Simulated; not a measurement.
A series of calculations on GaH₃

### Relaxation

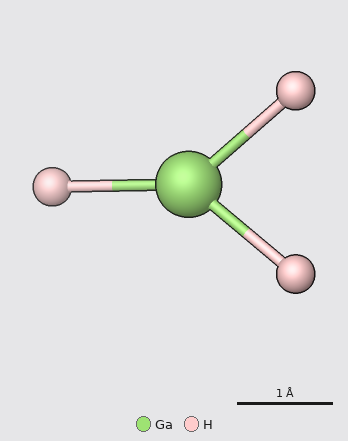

Starting structure of GaH$_{3}$. Style: ball-and-stick. Shown from a free direction.

The run was meant to prepare an end point of a later path (reaction) calculation, from a guessed geometry; whether the relaxed structure still is that end point isn't judged here.

Level of theory: RKS revPBE-D4/def2-mTZVP.

The input:
```yaml
crystal:
  periodic: [false, false, false]
  atoms:
    - { symbol: Ga, position_ang: [0.203313, 0.0, 0.117393] }
    - { symbol: H, position_ang: [0.775668, 0.0, 1.562879] }
    - { symbol: H, position_ang: [1.74133, 0.0, -0.109589] }
    - { symbol: H, position_ang: [-1.14171, 0.0, -0.659183] }
basis:
  gaussian: { orbitals: def2-mTZVP }
hamiltonian:
  xc: revpbe
  dispersion: d4
relax:
  f_tol: 0.03
  max_steps: 50
output:
  orbitals: {}
```

Launched with:
```bash
dft run input.yaml --threads 1 --pin off --max-ram 2048MiB --backend cpu --events-out ev --progress --plain --runs-dir out
```

Question: Where does the relaxation end?

Answer: The largest moves after the best rigid fit, 0.46 Å, are those of H2 and H3. By element the largest moves are H 0.46 Å, Ga 0.22 Å. Some distances before and after: Ga1–H2 1.555 → 1.585 Å. Bond angles that change, for instance: H2–Ga1–H3 76.8° → 120.0°, H2–Ga1–H4 141.6° → 120.0°. Over 4 geometry steps the energy falls by 85.6 kJ/mol. Largest force component: 1.8 eV/Å at the start, 0.004 eV/Å at the end.

History of the run:

| step | E − E(0), kJ/mol | largest force component, eV/Å |
| --- | --- | --- |
| 0 | 0.00 | 1.7679 |
| 1 | -56.23 | 0.8706 |
| 2 | -81.71 | 0.5638 |
| 3 | -85.09 | 0.2208 |
| 4 | -85.58 | 0.0040 |

The structure at the end:

```xyz
4

Ga    0.3945    0.0000    0.2278
H     0.3950    0.0000    1.8129
H     1.7675    0.0000   -0.5643
H    -0.9784    0.0000   -0.5649
```

The end point in the same view:

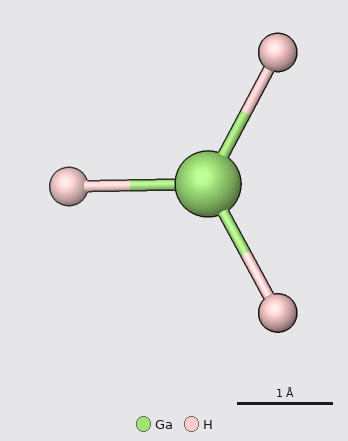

### Relaxation

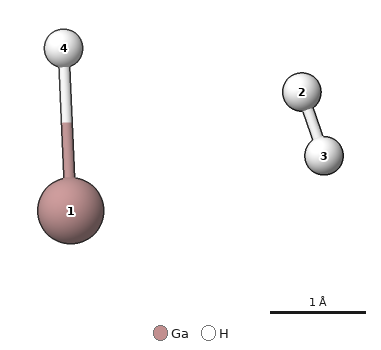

This is the input geometry for a relaxation of GaH3. Style: ball-and-stick. Shown at a tilt.

The run was meant to prepare an end point of a later path (reaction) calculation, from a guessed geometry; whether the relaxed structure still is that end point isn't judged here.

Computed with RKS revPBE-D4/def2-mTZVP.

Input
```yaml
crystal:
  periodic: [false, false, false]
  atoms:
    - { symbol: Ga, position_ang: [-0.055002, -4.0e-06, -1.257609] }
    - { symbol: H, position_ang: [1.105049, -9.0e-06, 1.25722] }
    - { symbol: H, position_ang: [1.708429, 9.0e-06, 0.879551] }
    - { symbol: H, position_ang: [-1.179875, 4.0e-06, 0.032338] }
basis:
  gaussian: { orbitals: def2-mTZVP }
hamiltonian:
  xc: revpbe
  dispersion: d4
relax:
  f_tol: 0.03
  max_steps: 50
output:
  orbitals: {}
```

Run as
```bash
dft run input.yaml --threads 1 --pin off --max-ram 2048MiB --backend cpu --events-out ev --progress --plain --runs-dir out
```

Where does the relaxation end?

Answer. Over 3 geometry steps the energy falls by 0.032 eV. Largest force component: 1.3 eV/Å at the start, 0.0054 eV/Å at the end. The largest move after the best rigid fit is that of H3, 0.044 Å. By element the largest moves are H 0.044 Å, Ga 0.043 Å. Among the contacts that change: H2–H3 0.712 → 0.753 Å.

The structure at the end:

```xyz
4

Ga   -0.0846    0.0000   -1.2888
H     1.0952    0.0000    1.2740
H     1.7481    0.0000    0.8991
H    -1.1801    0.0000    0.0271
```

Limits of the set-up: the start holds two separate molecules, 2.6 Å apart at their closest, whose relative position is a soft coordinate.

### Path

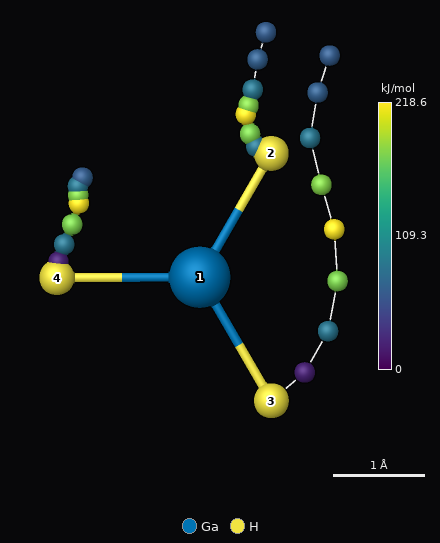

A nudged-elastic-band calculation for GaH3. Images are numbered from 0 (start) to 8 (end). The start is drawn whole; smaller spheres mark the moving atoms (H) in the later images, joined by lines and coloured by the energy of the image relative to the start. The picture is a ball-and-stick view, seen face on.

Level of theory: RKS revPBE-D4/def2-mTZVP. Settings: 7 movable images; climbing image; force threshold 0.05 eV/Å; iteration limit 60; starting path through a guess of the saddle point.

> What moves, how far, and at what cost in energy?

Breaking: Ga1–H2 (1.59 → 1.88 at the top → 2.82 Å), Ga1–H3 (1.59 → 1.58 at the top → 2.85 Å). Forming: H2–H3 (2.74 → 1.61 at the top → 0.75 Å). Forward barrier 218.6 kJ/mol, backward barrier 154.8 kJ/mol, with image 4 at the top; the reaction energy is +63.8 kJ/mol. The band converged in 10 iterations, with a climbing image at the top. At the top, the vibrational analysis gives one imaginary mode (938i cm⁻¹), as a transition state must have.

The run took 53 s on 1 thread of Arm Neoverse V1, on a shared host, peak memory 0.089 GiB.
